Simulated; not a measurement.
## Molecular dynamics of BNH$_{6}$ (part 1 of 3)

System: BNH$_{6}$.
Method: RKS B3LYP/def2-SVP.

It belongs to a series of runs on one base structure; here: dynamics from the highest image of the converged band. Figures and captions count atoms from 1; the log counts them from 0 in places.

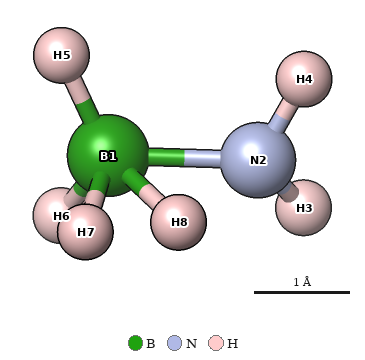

Fig. 1: The input geometry (ball-and-stick view, seen at a tilt; atoms are numbered from 1 in the order of the input).

Key numbers

| quantity | value |
| --- | --- |
| outcome | finished |
| mean temperature over the second half | 2128 K |
| trajectory | 200 steps, 100 fs |
| ensemble | nve |
| temperature in the input | 300.0 K |
| time step | 0.5 fs |
| potential energy (last step) | −2262.4351 eV |
| mean-field energy (last step) | −2262.4351 eV |
| largest force (length of the vector) (last step) | 2.030 eV/Å |
| hardware | 1 thread of Arm Neoverse V1, 24 GiB of memory available, shared host |
| wall time | 3.6 min |
| peak memory | 0.096 GiB |

Notes

So short a trajectory is not equilibrated.

Input
```yaml
crystal:
  periodic: [false, false, false]
  atoms:
    - { symbol: B, position_ang: [0.003932, 0.078857, 0.296252] }
    - { symbol: "N", position_ang: [-0.063656, 0.295974, 1.85584] }
    - { symbol: H, position_ang: [-0.87689, -0.065769, 2.343332] }
    - { symbol: H, position_ang: [0.790135, 0.156122, 2.38619] }
    - { symbol: H, position_ang: [1.101125, -0.186981, -0.137475] }
    - { symbol: H, position_ang: [-0.968287, -0.45058, -0.189722] }
    - { symbol: H, position_ang: [-0.15547, 1.406928, -0.073697] }
    - { symbol: H, position_ang: [-0.17069, 1.320948, 0.919678] }
basis:
  gaussian: { orbitals: def2-SVP }
hamiltonian:
  xc: b3lyp
md:
  timestep: 0.5
  n_steps: 200
  ensemble: nve
  temperature: 300.0
  initial_velocities: maxwell_boltzmann
  seed: 4876
```

Launch command:
```bash
dft run input.yaml --threads 1 --pin off --max-ram 2048MiB --backend cpu --events-out ev --progress --plain --runs-dir out
```

Log
```
Engine: dft, aarch64-unknown-linux-gnu
Functional definition: B3LYP
  parameter a0 = 0.2
  parameter ax = 0.72
  parameter ac = 0.81
  exchange = (1 - a0 - ax)*slater_x + ax*b88_x + a0*exact_x
  correlation = (1 - ac)*vwn_rpa_c + ac*lyp_c
654 factors; integrals over basis functions are off by at most 6.0e-4 eV
mean field evaluation 1: about -2255.9652 eV, gradient 4.8e1 eV
mean field evaluation 2: about -2249.9300 eV, gradient 7.0e1 eV
mean field evaluation 4: about -2261.1306 eV, gradient 1.9e0 eV
mean field evaluation 8: about -2261.1393 eV, gradient 2.3e-2 eV
mean field -2261.13925649 eV, -83.0953350207 hartree, gradient 3.3e-5 eV, S^2 0.000000; 0 other end points of the search recorded, 0 dependent functions left out
the calculation of the forces begins
reference -2261.13947227 eV, -83.0953429505 hartree; 9, 9 occupied and 49, 49 virtual orbitals, 654 factors
md step     0: t =     0.00 fs  T =   300.0 K  F+E_penalty+E_count = -2261.13925649 eV  E_kin = 0.232668 eV  conserved = -2260.90658849 eV  (22 SCF iters)
these checks for a lower state are left out or cut short: starts, cluster_reference, orbital_swaps, neighbouring_geometries, increment
654 factors; integrals over basis functions are off by at most 6.1e-4 eV
mean field evaluation 16: about -2261.1377 eV, gradient 2.6e-3 eV
mean field -2261.13507192 eV, -83.0951812405 hartree, gradient 3.0e-5 eV, S^2 0.000000; 0 other end points of the search recorded, 0 dependent functions left out
the calculation of the forces begins
reference -2261.13528805 eV, -83.0951891831 hartree; 9, 9 occupied and 49, 49 virtual orbitals, 654 factors
md step     1: t =     0.50 fs  T =   294.6 K  F+E_penalty+E_count = -2261.13507192 eV  E_kin = 0.228504 eV  conserved = -2260.90656794 eV  (22 SCF iters)
[... from here on the SCF iterations and repeated set-up lines of each step are left out, up to the last step ...]
md step     2: t =     1.00 fs  T =   280.1 K  F+E_penalty+E_count = -2261.12367617 eV  E_kin = 0.217207 eV  conserved = -2260.90646867 eV  (22 SCF iters)
md step     3: t =     1.50 fs  T =   258.4 K  F+E_penalty+E_count = -2261.10671475 eV  E_kin = 0.200403 eV  conserved = -2260.90631188 eV  (22 SCF iters)
md step     4: t =     2.00 fs  T =   232.9 K  F+E_penalty+E_count = -2261.08672203 eV  E_kin = 0.180591 eV  conserved = -2260.90613130 eV  (22 SCF iters)
md step     5: t =     2.50 fs  T =   207.1 K  F+E_penalty+E_count = -2261.06658548 eV  E_kin = 0.160621 eV  conserved = -2260.90596422 eV  (22 SCF iters)
md step     6: t =     3.00 fs  T =   184.5 K  F+E_penalty+E_count = -2261.04895846 eV  E_kin = 0.143117 eV  conserved = -2260.90584178 eV  (22 SCF iters)
md step     7: t =     3.50 fs  T =   167.6 K  F+E_penalty+E_count = -2261.03577244 eV  E_kin = 0.129991 eV  conserved = -2260.90578129 eV  (22 SCF iters)
md step     8: t =     4.00 fs  T =   157.5 K  F+E_penalty+E_count = -2261.02797063 eV  E_kin = 0.122189 eV  conserved = -2260.90578183 eV  (22 SCF iters)
md step     9: t =     4.50 fs  T =   154.3 K  F+E_penalty+E_count = -2261.02553062 eV  E_kin = 0.119706 eV  conserved = -2260.90582447 eV  (22 SCF iters)
md step    10: t =     5.00 fs  T =   157.2 K  F+E_penalty+E_count = -2261.02776424 eV  E_kin = 0.121885 eV  conserved = -2260.90587936 eV  (22 SCF iters)
md step    11: t =     5.50 fs  T =   164.9 K  F+E_penalty+E_count = -2261.03378914 eV  E_kin = 0.127873 eV  conserved = -2260.90591607 eV  (22 SCF iters)
md step    12: t =     6.00 fs  T =   176.8 K  F+E_penalty+E_count = -2261.04300339 eV  E_kin = 0.137088 eV  conserved = -2260.90591556 eV  (22 SCF iters)
md step    13: t =     6.50 fs  T =   192.8 K  F+E_penalty+E_count = -2261.05538365 eV  E_kin = 0.149506 eV  conserved = -2260.90587721 eV  (22 SCF iters)
md step    14: t =     7.00 fs  T =   213.6 K  F+E_penalty+E_count = -2261.07150116 eV  E_kin = 0.165684 eV  conserved = -2260.90581683 eV  (22 SCF iters)
md step    15: t =     7.50 fs  T =   240.5 K  F+E_penalty+E_count = -2261.09228174 eV  E_kin = 0.186524 eV  conserved = -2260.90575812 eV  (22 SCF iters)
md step    16: t =     8.00 fs  T =   274.5 K  F+E_penalty+E_count = -2261.11864723 eV  E_kin = 0.212926 eV  conserved = -2260.90572143 eV  (22 SCF iters)
md step    17: t =     8.50 fs  T =   316.5 K  F+E_penalty+E_count = -2261.15120451 eV  E_kin = 0.245486 eV  conserved = -2260.90571845 eV  (22 SCF iters)
md step    18: t =     9.00 fs  T =   366.6 K  F+E_penalty+E_count = -2261.19006470 eV  E_kin = 0.284310 eV  conserved = -2260.90575510 eV  (22 SCF iters)
md step    19: t =     9.50 fs  T =   424.1 K  F+E_penalty+E_count = -2261.23475840 eV  E_kin = 0.328922 eV  conserved = -2260.90583686 eV  (23 SCF iters)
md step    20: t =    10.00 fs  T =   487.7 K  F+E_penalty+E_count = -2261.28417350 eV  E_kin = 0.378205 eV  conserved = -2260.90596818 eV  (22 SCF iters)
md step    21: t =    10.50 fs  T =   554.9 K  F+E_penalty+E_count = -2261.33652806 eV  E_kin = 0.430388 eV  conserved = -2260.90614039 eV  (22 SCF iters)
md step    22: t =    11.00 fs  T =   623.1 K  F+E_penalty+E_count = -2261.38955000 eV  E_kin = 0.483236 eV  conserved = -2260.90631363 eV  (22 SCF iters)
md step    23: t =    11.50 fs  T =   689.4 K  F+E_penalty+E_count = -2261.44110366 eV  E_kin = 0.534691 eV  conserved = -2260.90641288 eV  (22 SCF iters)
md step    24: t =    12.00 fs  T =   752.9 K  F+E_penalty+E_count = -2261.49027296 eV  E_kin = 0.583908 eV  conserved = -2260.90636530 eV  (22 SCF iters)
md step    25: t =    12.50 fs  T =   815.1 K  F+E_penalty+E_count = -2261.53830823 eV  E_kin = 0.632128 eV  conserved = -2260.90617988 eV  (22 SCF iters)
md step    26: t =    13.00 fs  T =   879.8 K  F+E_penalty+E_count = -2261.58831342 eV  E_kin = 0.682318 eV  conserved = -2260.90599553 eV  (22 SCF iters)
md step    27: t =    13.50 fs  T =   950.4 K  F+E_penalty+E_count = -2261.64311097 eV  E_kin = 0.737116 eV  conserved = -2260.90599501 eV  (22 SCF iters)
md step    28: t =    14.00 fs  T =  1026.9 K  F+E_penalty+E_count = -2261.70263396 eV  E_kin = 0.796415 eV  conserved = -2260.90621895 eV  (22 SCF iters)
md step    29: t =    14.50 fs  T =  1104.9 K  F+E_penalty+E_count = -2261.76343260 eV  E_kin = 0.856929 eV  conserved = -2260.90650371 eV  (21 SCF iters)
md step    30: t =    15.00 fs  T =  1179.1 K  F+E_penalty+E_count = -2261.82112221 eV  E_kin = 0.914488 eV  conserved = -2260.90663438 eV  (21 SCF iters)
md step    31: t =    15.50 fs  T =  1246.9 K  F+E_penalty+E_count = -2261.87359864 eV  E_kin = 0.967070 eV  conserved = -2260.90652911 eV  (21 SCF iters)
md step    32: t =    16.00 fs  T =  1310.1 K  F+E_penalty+E_count = -2261.92234074 eV  E_kin = 1.016067 eV  conserved = -2260.90627337 eV  (21 SCF iters)
md step    33: t =    16.50 fs  T =  1373.4 K  F+E_penalty+E_count = -2261.97120370 eV  E_kin = 1.065175 eV  conserved = -2260.90602838 eV  (21 SCF iters)
md step    34: t =    17.00 fs  T =  1441.6 K  F+E_penalty+E_count = -2262.02396761 eV  E_kin = 1.118035 eV  conserved = -2260.90593273 eV  (22 SCF iters)
md step    35: t =    17.50 fs  T =  1516.5 K  F+E_penalty+E_count = -2262.08215382 eV  E_kin = 1.176103 eV  conserved = -2260.90605035 eV  (22 SCF iters)
md step    36: t =    18.00 fs  T =  1595.8 K  F+E_penalty+E_count = -2262.14399003 eV  E_kin = 1.237634 eV  conserved = -2260.90635651 eV  (22 SCF iters)
md step    37: t =    18.50 fs  T =  1673.7 K  F+E_penalty+E_count = -2262.20479816 eV  E_kin = 1.298056 eV  conserved = -2260.90674197 eV  (22 SCF iters)
md step    38: t =    19.00 fs  T =  1742.9 K  F+E_penalty+E_count = -2262.25874218 eV  E_kin = 1.351709 eV  conserved = -2260.90703306 eV  (22 SCF iters)
md step    39: t =    19.50 fs  T =  1798.1 K  F+E_penalty+E_count = -2262.30154979 eV  E_kin = 1.394496 eV  conserved = -2260.90705376 eV  (22 SCF iters)
md step    40: t =    20.00 fs  T =  1839.2 K  F+E_penalty+E_count = -2262.33314094 eV  E_kin = 1.426388 eV  conserved = -2260.90675260 eV  (22 SCF iters)
md step    41: t =    20.50 fs  T =  1872.1 K  F+E_penalty+E_count = -2262.35825682 eV  E_kin = 1.451947 eV  conserved = -2260.90630937 eV  (23 SCF iters)
md step    42: t =    21.00 fs  T =  1905.2 K  F+E_penalty+E_count = -2262.38364977 eV  E_kin = 1.477596 eV  conserved = -2260.90605423 eV  (22 SCF iters)
md step    43: t =    21.50 fs  T =  1943.2 K  F+E_penalty+E_count = -2262.41323776 eV  E_kin = 1.507070 eV  conserved = -2260.90616816 eV  (22 SCF iters)
md step    44: t =    22.00 fs  T =  1984.4 K  F+E_penalty+E_count = -2262.44549122 eV  E_kin = 1.538991 eV  conserved = -2260.90650022 eV  (22 SCF iters)
md step    45: t =    22.50 fs  T =  2022.8 K  F+E_penalty+E_count = -2262.47555499 eV  E_kin = 1.568800 eV  conserved = -2260.90675473 eV  (22 SCF iters)
md step    46: t =    23.00 fs  T =  2053.8 K  F+E_penalty+E_count = -2262.49959262 eV  E_kin = 1.592824 eV  conserved = -2260.90676864 eV  (22 SCF iters)
md step    47: t =    23.50 fs  T =  2076.9 K  F+E_penalty+E_count = -2262.51734135 eV  E_kin = 1.610762 eV  conserved = -2260.90657927 eV  (22 SCF iters)
md step    48: t =    24.00 fs  T =  2095.7 K  F+E_penalty+E_count = -2262.53165785 eV  E_kin = 1.625328 eV  conserved = -2260.90633023 eV  (22 SCF iters)
md step    49: t =    24.50 fs  T =  2114.9 K  F+E_penalty+E_count = -2262.54638130 eV  E_kin = 1.640226 eV  conserved = -2260.90615488 eV  (22 SCF iters)
md step    50: t =    25.00 fs  T =  2137.9 K  F+E_penalty+E_count = -2262.56423326 eV  E_kin = 1.658106 eV  conserved = -2260.90612695 eV  (22 SCF iters)
md step    51: t =    25.50 fs  T =  2165.3 K  F+E_penalty+E_count = -2262.58559254 eV  E_kin = 1.679331 eV  conserved = -2260.90626108 eV  (22 SCF iters)
md step    52: t =    26.00 fs  T =  2194.2 K  F+E_penalty+E_count = -2262.60827277 eV  E_kin = 1.701763 eV  conserved = -2260.90650934 eV  (21 SCF iters)
md step    53: t =    26.50 fs  T =  2219.8 K  F+E_penalty+E_count = -2262.62837153 eV  E_kin = 1.721622 eV  conserved = -2260.90674957 eV  (21 SCF iters)
md step    54: t =    27.00 fs  T =  2237.6 K  F+E_penalty+E_count = -2262.64224163 eV  E_kin = 1.735422 eV  conserved = -2260.90681938 eV  (22 SCF iters)
md step    55: t =    27.50 fs  T =  2246.5 K  F+E_penalty+E_count = -2262.64893119 eV  E_kin = 1.742298 eV  conserved = -2260.90663305 eV  (22 SCF iters)
md step    56: t =    28.00 fs  T =  2250.0 K  F+E_penalty+E_count = -2262.65134416 eV  E_kin = 1.745037 eV  conserved = -2260.90630688 eV  (22 SCF iters)
md step    57: t =    28.50 fs  T =  2254.2 K  F+E_penalty+E_count = -2262.65439423 eV  E_kin = 1.748269 eV  conserved = -2260.90612522 eV  (22 SCF iters)
md step    58: t =    29.00 fs  T =  2262.3 K  F+E_penalty+E_count = -2262.66084458 eV  E_kin = 1.754569 eV  conserved = -2260.90627517 eV  (22 SCF iters)
md step    59: t =    29.50 fs  T =  2271.9 K  F+E_penalty+E_count = -2262.66860070 eV  E_kin = 1.761958 eV  conserved = -2260.90664256 eV  (22 SCF iters)
md step    60: t =    30.00 fs  T =  2276.3 K  F+E_penalty+E_count = -2262.67232716 eV  E_kin = 1.765393 eV  conserved = -2260.90693422 eV  (22 SCF iters)
md step    61: t =    30.50 fs  T =  2270.3 K  F+E_penalty+E_count = -2262.66769254 eV  E_kin = 1.760729 eV  conserved = -2260.90696359 eV  (22 SCF iters)
md step    62: t =    31.00 fs  T =  2253.2 K  F+E_penalty+E_count = -2262.65421374 eV  E_kin = 1.747455 eV  conserved = -2260.90675890 eV  (22 SCF iters)
md step    63: t =    31.50 fs  T =  2228.7 K  F+E_penalty+E_count = -2262.63496611 eV  E_kin = 1.728498 eV  conserved = -2260.90646819 eV  (22 SCF iters)
md step    64: t =    32.00 fs  T =  2202.5 K  F+E_penalty+E_count = -2262.61437414 eV  E_kin = 1.708137 eV  conserved = -2260.90623678 eV  (22 SCF iters)
md step    65: t =    32.50 fs  T =  2178.8 K  F+E_penalty+E_count = -2262.59592233 eV  E_kin = 1.689774 eV  conserved = -2260.90614832 eV  (22 SCF iters)
md step    66: t =    33.00 fs  T =  2159.2 K  F+E_penalty+E_count = -2262.58080561 eV  E_kin = 1.674594 eV  conserved = -2260.90621132 eV  (22 SCF iters)
md step    67: t =    33.50 fs  T =  2142.2 K  F+E_penalty+E_count = -2262.56778578 eV  E_kin = 1.661420 eV  conserved = -2260.90636626 eV  (22 SCF iters)
md step    68: t =    34.00 fs  T =  2124.5 K  F+E_penalty+E_count = -2262.55417889 eV  E_kin = 1.647682 eV  conserved = -2260.90649679 eV  (22 SCF iters)
md step    69: t =    34.50 fs  T =  2103.4 K  F+E_penalty+E_count = -2262.53774235 eV  E_kin = 1.631278 eV  conserved = -2260.90646456 eV  (22 SCF iters)
md step    70: t =    35.00 fs  T =  2079.3 K  F+E_penalty+E_count = -2262.51881846 eV  E_kin = 1.612621 eV  conserved = -2260.90619712 eV  (22 SCF iters)
md step    71: t =    35.50 fs  T =  2057.3 K  F+E_penalty+E_count = -2262.50133107 eV  E_kin = 1.595527 eV  conserved = -2260.90580379 eV  (22 SCF iters)
md step    72: t =    36.00 fs  T =  2044.3 K  F+E_penalty+E_count = -2262.49103343 eV  E_kin = 1.585465 eV  conserved = -2260.90556835 eV  (22 SCF iters)
md step    73: t =    36.50 fs  T =  2044.4 K  F+E_penalty+E_count = -2262.49129352 eV  E_kin = 1.585571 eV  conserved = -2260.90572255 eV  (22 SCF iters)
md step    74: t =    37.00 fs  T =  2054.7 K  F+E_penalty+E_count = -2262.49976800 eV  E_kin = 1.593573 eV  conserved = -2260.90619470 eV  (24 SCF iters)
md step    75: t =    37.50 fs  T =  2066.6 K  F+E_penalty+E_count = -2262.50945495 eV  E_kin = 1.602790 eV  conserved = -2260.90666500 eV  (25 SCF iters)
md step    76: t =    38.00 fs  T =  2071.4 K  F+E_penalty+E_count = -2262.51334631 eV  E_kin = 1.606485 eV  conserved = -2260.90686156 eV  (25 SCF iters)
md step    77: t =    38.50 fs  T =  2065.3 K  F+E_penalty+E_count = -2262.50851450 eV  E_kin = 1.601775 eV  conserved = -2260.90673985 eV  (25 SCF iters)
md step    78: t =    39.00 fs  T =  2050.7 K  F+E_penalty+E_count = -2262.49690871 eV  E_kin = 1.590476 eV  conserved = -2260.90643286 eV  (25 SCF iters)
md step    79: t =    39.50 fs  T =  2033.7 K  F+E_penalty+E_count = -2262.48340209 eV  E_kin = 1.577282 eV  conserved = -2260.90611992 eV  (25 SCF iters)
md step    80: t =    40.00 fs  T =  2020.5 K  F+E_penalty+E_count = -2262.47299356 eV  E_kin = 1.567053 eV  conserved = -2260.90594078 eV  (25 SCF iters)
md step    81: t =    40.50 fs  T =  2014.8 K  F+E_penalty+E_count = -2262.46855709 eV  E_kin = 1.562593 eV  conserved = -2260.90596375 eV  (23 SCF iters)
md step    82: t =    41.00 fs  T =  2016.1 K  F+E_penalty+E_count = -2262.46974097 eV  E_kin = 1.563568 eV  conserved = -2260.90617316 eV  (24 SCF iters)
md step    83: t =    41.50 fs  T =  2020.2 K  F+E_penalty+E_count = -2262.47324725 eV  E_kin = 1.566783 eV  conserved = -2260.90646453 eV  (24 SCF iters)
md step    84: t =    42.00 fs  T =  2021.6 K  F+E_penalty+E_count = -2262.47452851 eV  E_kin = 1.567863 eV  conserved = -2260.90666518 eV  (24 SCF iters)
md step    85: t =    42.50 fs  T =  2016.4 K  F+E_penalty+E_count = -2262.47047772 eV  E_kin = 1.563860 eV  conserved = -2260.90661811 eV  (22 SCF iters)
md step    86: t =    43.00 fs  T =  2005.6 K  F+E_penalty+E_count = -2262.46175615 eV  E_kin = 1.555437 eV  conserved = -2260.90631900 eV  (22 SCF iters)
md step    87: t =    43.50 fs  T =  1994.4 K  F+E_penalty+E_count = -2262.45274656 eV  E_kin = 1.546762 eV  conserved = -2260.90598439 eV  (22 SCF iters)
md step    88: t =    44.00 fs  T =  1988.8 K  F+E_penalty+E_count = -2262.44831302 eV  E_kin = 1.542418 eV  conserved = -2260.90589491 eV  (22 SCF iters)
md step    89: t =    44.50 fs  T =  1990.4 K  F+E_penalty+E_count = -2262.44975415 eV  E_kin = 1.543642 eV  conserved = -2260.90611220 eV  (22 SCF iters)
md step    90: t =    45.00 fs  T =  1995.3 K  F+E_penalty+E_count = -2262.45391853 eV  E_kin = 1.547498 eV  conserved = -2260.90642024 eV  (25 SCF iters)
md step    91: t =    45.50 fs  T =  1998.2 K  F+E_penalty+E_count = -2262.45629510 eV  E_kin = 1.549731 eV  conserved = -2260.90656459 eV  (25 SCF iters)
md step    92: t =    46.00 fs  T =  1996.4 K  F+E_penalty+E_count = -2262.45477578 eV  E_kin = 1.548310 eV  conserved = -2260.90646544 eV  (25 SCF iters)
md step    93: t =    46.50 fs  T =  1991.8 K  F+E_penalty+E_count = -2262.45096519 eV  E_kin = 1.544753 eV  conserved = -2260.90621181 eV  (25 SCF iters)
md step    94: t =    47.00 fs  T =  1989.5 K  F+E_penalty+E_count = -2262.44892335 eV  E_kin = 1.542976 eV  conserved = -2260.90594687 eV  (22 SCF iters)
md step    95: t =    47.50 fs  T =  1994.9 K  F+E_penalty+E_count = -2262.45294801 eV  E_kin = 1.547162 eV  conserved = -2260.90578576 eV  (22 SCF iters)
md step    96: t =    48.00 fs  T =  2011.3 K  F+E_penalty+E_count = -2262.46570519 eV  E_kin = 1.559916 eV  conserved = -2260.90578924 eV  (22 SCF iters)
md step    97: t =    48.50 fs  T =  2038.9 K  F+E_penalty+E_count = -2262.48721875 eV  E_kin = 1.581260 eV  conserved = -2260.90595866 eV  (22 SCF iters)
md step    98: t =    49.00 fs  T =  2074.2 K  F+E_penalty+E_count = -2262.51486263 eV  E_kin = 1.608636 eV  conserved = -2260.90622695 eV  (22 SCF iters)
md step    99: t =    49.50 fs  T =  2112.0 K  F+E_penalty+E_count = -2262.54446070 eV  E_kin = 1.637998 eV  conserved = -2260.90646298 eV  (22 SCF iters)
md step   100: t =    50.00 fs  T =  2147.9 K  F+E_penalty+E_count = -2262.57235219 eV  E_kin = 1.665829 eV  conserved = -2260.90652320 eV  (22 SCF iters)
md step   101: t =    50.50 fs  T =  2180.6 K  F+E_penalty+E_count = -2262.59752895 eV  E_kin = 1.691159 eV  conserved = -2260.90636952 eV  (22 SCF iters)
md step   102: t =    51.00 fs  T =  2212.5 K  F+E_penalty+E_count = -2262.62209132 eV  E_kin = 1.715930 eV  conserved = -2260.90616168 eV  (22 SCF iters)
md step   103: t =    51.50 fs  T =  2247.0 K  F+E_penalty+E_count = -2262.64882106 eV  E_kin = 1.742662 eV  conserved = -2260.90615942 eV  (22 SCF iters)
md step   104: t =    52.00 fs  T =  2283.5 K  F+E_penalty+E_count = -2262.67744686 eV  E_kin = 1.770995 eV  conserved = -2260.90645154 eV  (22 SCF iters)
```
